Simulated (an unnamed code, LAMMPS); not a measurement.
# Amorphous carbon (174 atoms): cost and accuracy of settings, part 4 of 4

Aim: see how far forces, energy and pressure of amorphous carbon (174 atoms) move when the settings change, and what each change costs. A setting counts as converged where the r.m.s. difference of forces stays under 1 % of the r.m.s. force.

unnamed code; Kohn-Sham DFT, PBE, PAW (set soft_2), plane waves.

The cell: 174 C. The quench rate of 120 K/ps is many orders above laboratory rates. The starting topology of bonds comes from the classical model. Sampling is at Γ alone, for a cell whose shortest periodic width is 12 Å.

So far. Step 11 (Spin polarised): Forces differ from the reference by 89 meV/Å r.m.s., 6.2 % of their size; the energy by -1.9 meV/atom and the pressure by +0.20 GPa. It took 3.1 min and 38 cycles; the reference's time can't be set against it, since the two runs asked for unlike analyses. With spin the free energy lies 1.9 meV/atom lower, so the unpolarised reference isn't the lowest state found.

## Step 14: The reference in detail

The comparisons rest on this run, so its electronic structure is set out here.

Neighbours are counted within 1.85 Å (C-C).

Length of the force by element and coordination:

| element | coordination | atoms | mean length of the force (eV/Å) | spread | least | most |
| --- | --- | --- | --- | --- | --- | --- |
| C | all | 174 | 2.25 | 1.01 | 0.455 | 5.43 |
| C | 2 | 3 | 4.19 | 0.845 | 3.04 | 5.04 |
| C | 3 | 156 | 2.24 | 0.974 | 0.455 | 5.43 |
| C | 4 | 15 | 1.87 | 0.896 | 0.521 | 3.47 |

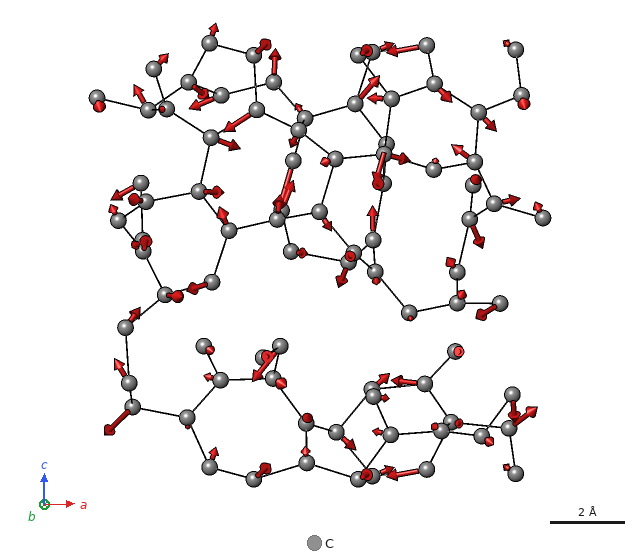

Forces as arrows; the longest in the cell is 5.44 eV/Å. Drawn is a slice 4 Å thick, seen along the normal of the ac plane.

Intrinsic-atomic-orbital charges by element and coordination:

| element | coordination | atoms | mean charge (e) | spread | least | most |
| --- | --- | --- | --- | --- | --- | --- |
| C | all | 174 | 0 | 0.0263 | -0.0922 | 0.0603 |
| C | 2 | 3 | -0.0647 | 0.0295 | -0.0922 | -0.0238 |
| C | 3 | 156 | -5.0e-4 | 0.0251 | -0.0706 | 0.0603 |
| C | 4 | 15 | 0.0186 | 0.0082 | 0.0037 | 0.0345 |

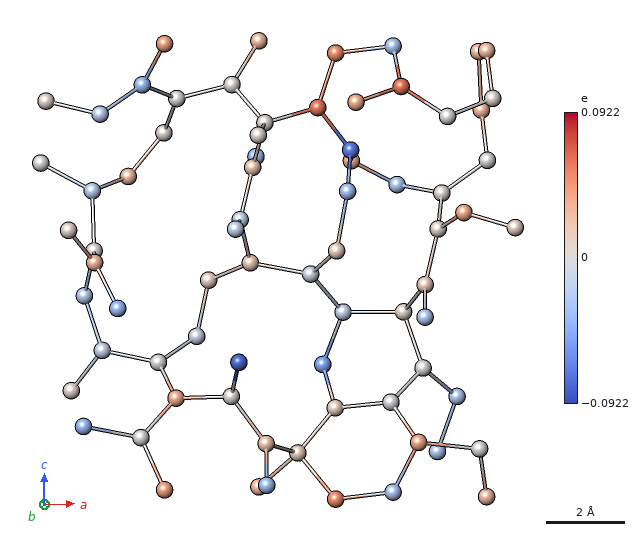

Atoms coloured by intrinsic-atomic-orbital charge. Drawn is a slice 4 Å thick, seen along the normal of the ac plane.

States in the cell by windows of 1 eV, zero at the Fermi level; the larger projections on atomic orbitals stand beside the total:

| from (eV) | to (eV) | total | C p | C s |
| --- | --- | --- | --- | --- |
| -14 | -13 | 26.9 | 12.4 | 14.3 |
| -13 | -12 | 30.9 | 16.3 | 14.3 |
| -12 | -11 | 28.6 | 17.1 | 11.2 |
| -11 | -10 | 30.0 | 20.4 | 9.3 |
| -10 | -9 | 35.6 | 27.2 | 8.1 |
| -9 | -8 | 40.8 | 34.6 | 5.8 |
| -8 | -7 | 54.8 | 49.6 | 4.8 |
| -7 | -6 | 61.4 | 57.3 | 3.7 |
| -6 | -5 | 61.3 | 58.2 | 2.8 |
| -5 | -4 | 35.7 | 34.1 | 1.5 |
| -4 | -3 | 30.7 | 28.9 | 1.7 |
| -3 | -2 | 38.7 | 36.3 | 2.2 |
| -2 | -1 | 40.3 | 37.8 | 2.3 |
| -1 | 0 | 47.1 | 43.8 | 2.8 |
| 0 | 1 | 44.8 | 41.3 | 2.8 |
| 1 | 2 | 37.8 | 34.5 | 2.5 |
| 2 | 3 | 35.9 | 32.8 | 2.2 |
| 3 | 4 | 27.5 | 24.6 | 2.0 |
| 4 | 5 | 18.1 | 15.7 | 1.6 |

Between -20 and -14 eV lie 131 more states.

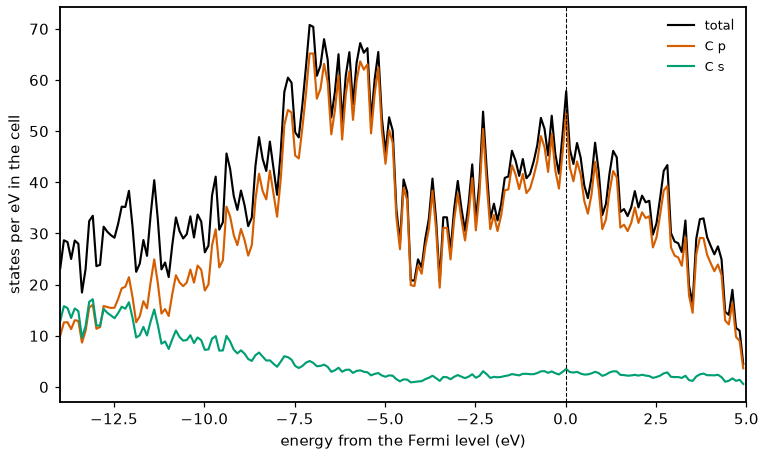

Total and projected density of states, with the broadening of the input.

The levels nearest the highest filled one (over half full), pooled over k-points and spins:

| level less the highest filled one (eV) | occupation |
| --- | --- |
| -0.182 | 2.00 |
| -0.174 | 2.00 |
| -0.124 | 1.99 |
| -0.0514 | 1.89 |
| -0.0089 | 1.50 |
| 0 | 1.36 |
| 0.0281 | 0.817 |
| 0.0575 | 0.351 |
| 0.101 | 0.073 |
| 0.143 | 0.014 |
| 0.213 | 0.001 |
| 0.246 | 0 |

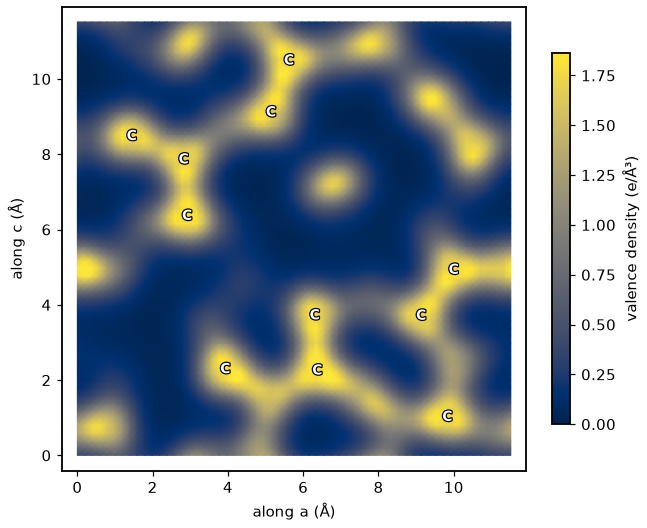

Valence density in the ac plane at fractional y = 0.273, with atoms of C within 0.2 Å of it. It is the smooth field of the valence electrons, not physical close to the nuclei. The map starts off the cell's origin, so that atoms lie inside it.

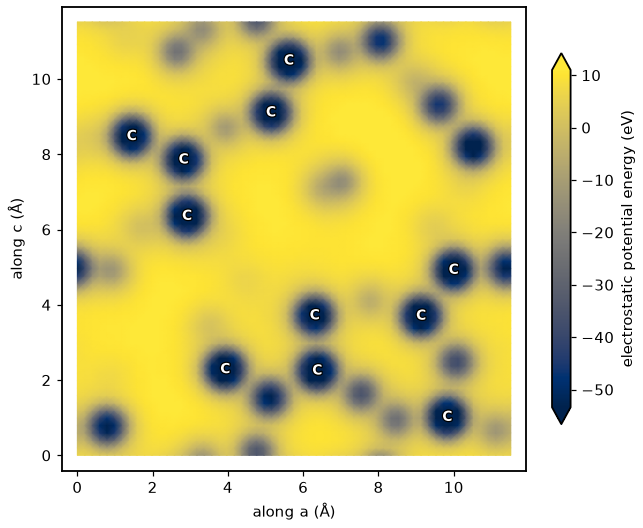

Electrostatic potential energy in the ac plane at fractional y = 0.273, with atoms of C within 0.2 Å of it. With pseudopotentials it is smooth inside the atoms' cores, unlike the true potential. The map starts off the cell's origin, so that atoms lie inside it.

Intrinsic-atomic-orbital charges run from -0.09 to +0.06 e. Within 0.4 eV of the Fermi level the largest share is C p (94 % of the projected weight).

## Step 15: Structure statistics

These statistics describe the geometry on which the runs were made.

Density 2.27 g/cm³, 8.775 Å³ an atom.

Pair distribution function in bins of 0.2 Å:

| r (Å) | total |
| --- | --- |
| 1.40 | 2.35 |
| 1.60 | 2.30 |
| 1.80 | 0.04 |
| 2.00 | 0.00 |
| 2.20 | 0.06 |
| 2.40 | 0.86 |
| 2.60 | 2.19 |
| 2.80 | 1.03 |
| 3.00 | 0.74 |
| 3.20 | 0.89 |
| 3.40 | 1.02 |
| 3.60 | 1.19 |
| 3.80 | 1.22 |
| 4.00 | 1.04 |
| 4.20 | 0.83 |
| 4.40 | 0.96 |
| 4.60 | 0.91 |
| 4.80 | 1.06 |
| 5.00 | 1.07 |
| 5.20 | 0.98 |
| 5.40 | 0.92 |
| 5.60 | 1.04 |

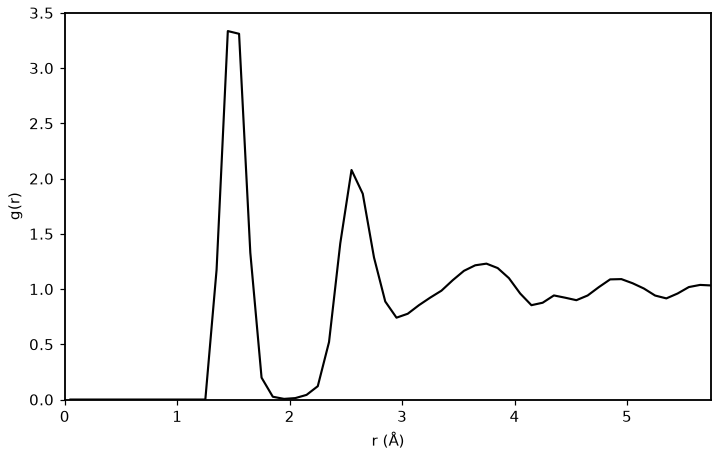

Pair distribution functions, lightly smoothed.

Bonds by pair of elements; cutoffs follow the first minimum of g(r), held within bounds set by covalent radii, and pairs that aren't listed don't count as bonded:

| pair A-B | cutoff (Å) | bonds | mean length (Å) | spread (Å) | shortest (Å) | B about A | A about B |
| --- | --- | --- | --- | --- | --- | --- | --- |
| C-C | 1.85 | 267 | 1.52 | 0.062 | 1.4 | 3.07 | 3.07 |

How many atoms have how many bonded neighbours:

| element | mean | 2 | 3 | 4 |
| --- | --- | --- | --- | --- |
| C | 3.07 | 3 | 156 | 15 |

Rings of the network by King's shortest-path rule, up to 12 atoms, one path for each pair of neighbours; H, halogens, alkali and alkaline-earth atoms are left out, and the last column divides by all other atoms, bonded or not:

| ring size (atoms) | rings | per network atom |
| --- | --- | --- |
| 5 | 1 | 0.006 |
| 6 | 15 | 0.086 |
| 7 | 16 | 0.092 |
| 8 | 34 | 0.195 |
| 9 | 28 | 0.161 |
| 10 | 24 | 0.138 |
| 11 | 16 | 0.092 |
| 12 | 5 | 0.029 |

Counting bonds as in the table, 90 % of C atoms have 3 bonded neighbours. Read as hybridisation, 9 % of the carbon is sp3 and 90 % sp2. Rings of 8 atoms are the most common (24 % of those counted); sizes run from 5 to 12, where the search stops.

Local excerpt of 13 atoms (numbers count through the whole input) about C41, which has 2 bonded neighbours where the commonest count for C is 3; x, y, z are measured from there.

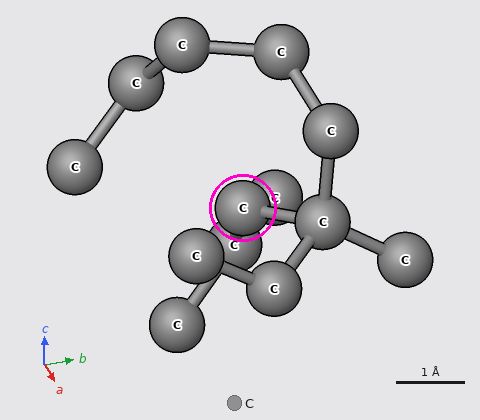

The atoms of the table, within 2.7 Å (arrows a, b, c point along x, y, z); some may hide others; the central atom is ringed.

| atom | x | y | z | distance (Å) | bonds | intrinsic-atomic-orbital charge (e) | Fx | Fy | Fz (eV/Å) |
| --- | --- | --- | --- | --- | --- | --- | --- | --- | --- |
| C41 | 0.00 | 0.00 | 0.00 | 0.00 | 2 | -0.02 | 0.34 | 1.48 | -2.63 |
| C154 | -0.82 | 0.17 | -1.14 | 1.41 | 3 | -0.01 | 0.78 | -1.22 | -0.52 |
| C160 | 1.18 | 0.85 | 0.30 | 1.48 | 4 | 0.02 | -1.26 | -0.09 | 2.10 |
| C13 | 2.13 | -0.21 | -0.12 | 2.15 | 3 | -0.01 | 0.50 | -0.78 | -2.25 |
| C1 | 1.09 | 0.97 | 1.80 | 2.31 | 3 | 0.04 | 1.24 | 0.72 | 1.58 |
| C39 | -1.84 | 1.14 | -1.08 | 2.42 | 3 | 0.01 | -0.63 | -0.60 | 0.43 |
| C47 | -1.72 | -1.12 | 1.35 | 2.46 | 3 | 0.04 | -1.01 | 0.80 | -1.74 |
| C44 | -0.29 | 0.64 | 2.42 | 2.52 | 3 | -0.01 | -2.05 | 2.85 | -1.62 |
| C171 | -0.72 | -0.73 | -2.31 | 2.53 | 3 | -0.02 | 1.02 | -1.91 | -0.92 |
| C138 | 1.36 | 2.09 | -0.46 | 2.54 | 3 | -0.04 | -2.50 | 3.74 | -3.05 |
| C94 | -1.31 | -2.19 | 0.32 | 2.57 | 3 | 0.00 | -0.74 | -1.45 | 0.97 |
| C29 | 2.07 | -1.42 | 0.61 | 2.58 | 3 | 0.00 | 1.97 | -1.04 | 3.75 |
| C69 | -0.80 | -0.74 | 2.48 | 2.71 | 3 | 0.00 | 0.34 | -1.82 | 0.47 |

The column of bonds counts only the pairs C-C within 1.85 Å; other neighbours, such as metal atoms beside each other in a compound, aren't counted, and periodic images can show an atom twice.

## Step 16: Summary of results

```
free energy per atom         : -249.8612 eV/atom
pressure                     : -21.11 GPa
r.m.s. force component       : 1.42 eV/Å
wall time of the 10 DFT runs : 14 min
```

What this shows: Tightening the reference moves its forces by 0.050 % with a cutoff of 600 eV, within the tolerance. No finished run tests a denser k-mesh on its own, so convergence there is open, and in a cell without a clear gap sampling can be the largest error. Of the other numerical variants, support functions low (0.071 %) and cutoff 350 eV (0.68 %) stay within 1 % of the reference; basis.ecutwfc = "14.7 Ry" (24 %) lies over 1 %. Among the changes of functional, dispersion, potentials or spin set against this reference, spin polarised moves the forces most, by 89 meV/Å r.m.s. (6.2 %). At 174 atoms the run with support functions low takes roughly 3.2 times the time of plane waves (whose run also made extra analyses, so the like-for-like ratio is larger), in 16 SCF cycles against 14. Differences between support functions and plane waves include what basis error the plane-wave run still has.

In the run with spin polarised: the cell holds a total moment of 5.90 μB. In the reference run: 6 levels are partly filled, by over 2 % (at Γ alone): no clear gap opens at this level. Levels of broken or missing bonds inside a gap of the host would look the same. Counting bonds as in the table, 90 % of C atoms have 3 bonded neighbours. Read as hybridisation, 9 % of the carbon is sp3 and 90 % sp2.

**Limits.** The force components of 1.4 eV/Å r.m.s. come partly from thermal motion and partly from the difference between the classical potential and DFT. The stress is far from hydrostatic: its diagonal is -23.1, -18.7, -21.5 GPa, compression counted positive. The pressure of -21 GPa is that of one thermal frame, in which the classical model's bond lengths enter as well as the volume, without the kinetic term.

Wall times in the study that this comes from, which may hold more runs than are used here (C, 174 atoms), on shared hosts:

| program | run | level | k-mesh | cutoff | hardware | wall time |
| --- | --- | --- | --- | --- | --- | --- |
| unnamed code | SCF and DOS | PBE | 1×1×1 | 420 eV | 4 threads of Arm Neoverse V1 | 52 s |
| unnamed code | SCF and DOS | LDA | 1×1×1 | 420 eV | 4 threads of Arm Neoverse V1 | 47 s |
| unnamed code | SCF and DOS | PBE+D3(BJ) | 1×1×1 | 420 eV | 4 threads of Arm Neoverse V1 | 48 s |
| unnamed code | SCF and DOS | PBE, low-accuracy support functions | 1×1×1 | 420 eV | 4 threads of Arm Neoverse V1 | 2.8 min |
| unnamed code | SCF and DOS | RPBE | 1×1×1 | 420 eV | 4 threads of Arm Neoverse V1 | 48 s |
| unnamed code | SCF and DOS | PBE | 1×1×1 | 820 eV | 4 threads of Arm Neoverse V1 | 2 min |
| unnamed code | SCF and DOS | PBE | 1×1×1 | 600 eV | 4 threads of Arm Neoverse V1 | 81 s |
| unnamed code | SCF and DOS | PBE | 1×1×1 | 350 eV | 4 threads of Arm Neoverse V1 | 42 s |
| unnamed code | SCF and DOS | PBE, spin-polarised | 1×1×1 | 420 eV | 4 threads of Arm Neoverse V1 | 3.1 min |
| unnamed code | SCF and DOS (altered settings) | PBE | 1×1×1 | 200 eV | 4 threads of Arm Neoverse V1 | 25 s |

[Logs are printed without paths, hosts, clocks, repeated set-up lines and the standing remarks that a program may print on its own settings, such as how far it seeks lower states.]

[Hosts, paths, dates, database ids (printed as entryN), source tags and the programs' standing remarks are cut or masked in the printed files.]
